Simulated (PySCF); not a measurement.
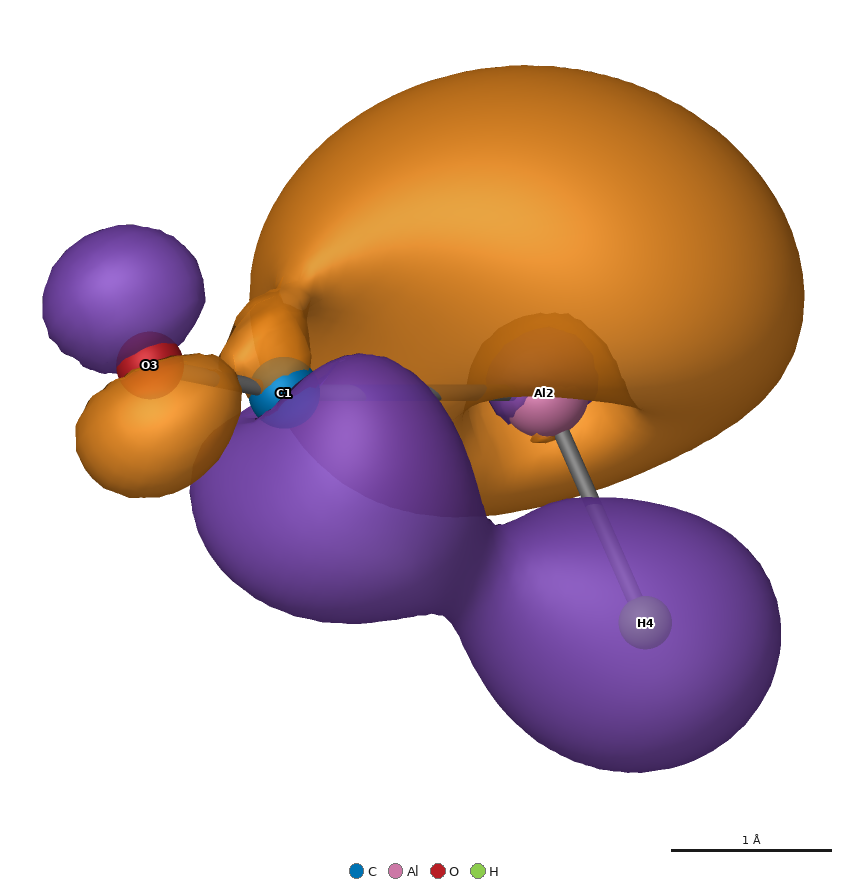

CHAlO (charge +1, doublet). The LUMO (β) at ±0.1 Å⁻³ᐟ² (orange and purple are the two phases), seen at an oblique angle.

Geometry: B3LYP-D4/def2-SVP.

These are results of PySCF 2.14.0, Gaussian-basis quantum chemistry of an isolated molecule with PySCF, energy and nuclear gradient, functional PBE0, not measurements.

> Where does this orbital lie, and at what energy?

By Hirshfeld shares it lies mainly on Al2 (about 70 %), C1 (about 15 %) and H4 (about 10 %); it is symmetric in the molecular plane (an in-plane orbital: σ, lone-pair or in-plane π type). Its energy is −9.30 eV.

Timing: the PySCF run behind this (4 atoms in its input) took 55 s (wall time) on 2 threads of Arm Neoverse V2. The host was shared with other jobs, which can slow a run.
